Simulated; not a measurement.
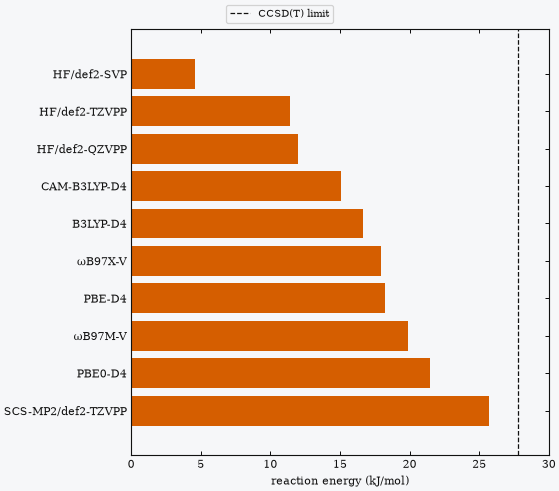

Electronic reaction energy of C₄H₉F (CC(C)CF) + H₂O (O) → C₃H₇FO (CC(O)CF) + CH₄ (C) (SMILES in brackets) at several levels (functionals in def2-TZVPP unless a basis is named), isolated molecules at PBE0-D4 triple-zeta geometries, minima by their frequencies, no zero-point or thermal terms. The line is frozen-core CCSD(T) at the basis limit (MP2 extrapolated from triple and quadruple zeta, plus CCSD(T) less MP2 in a smaller set). The distance of HF/def2-SVP and SCS-MP2/def2-TZVPP to the limit includes basis error.

Which level comes closest to the line (CCSD(T) limit), and which misses most?

Closest SCS-MP2/def2-TZVPP (25.7 kJ/mol), against 27.8 kJ/mol; farthest HF/def2-SVP (4.6 kJ/mol).

Give the values.

```
             level  kJ/mol  less CCSD(T) limit
       HF/def2-SVP     4.6               −23.2
     HF/def2-TZVPP    11.4               −16.4
     HF/def2-QZVPP    12.0               −15.8
      CAM-B3LYP-D4    15.1               −12.7
          B3LYP-D4    16.6               −11.2
           ωB97X-V    18.0                −9.8
            PBE-D4    18.3                −9.5
           ωB97M-V    19.9                −7.9
           PBE0-D4    21.5                −6.3
SCS-MP2/def2-TZVPP    25.7                −2.1
     CCSD(T) limit    27.8                 0.0
```

Note: one conformer of each flexible molecule.
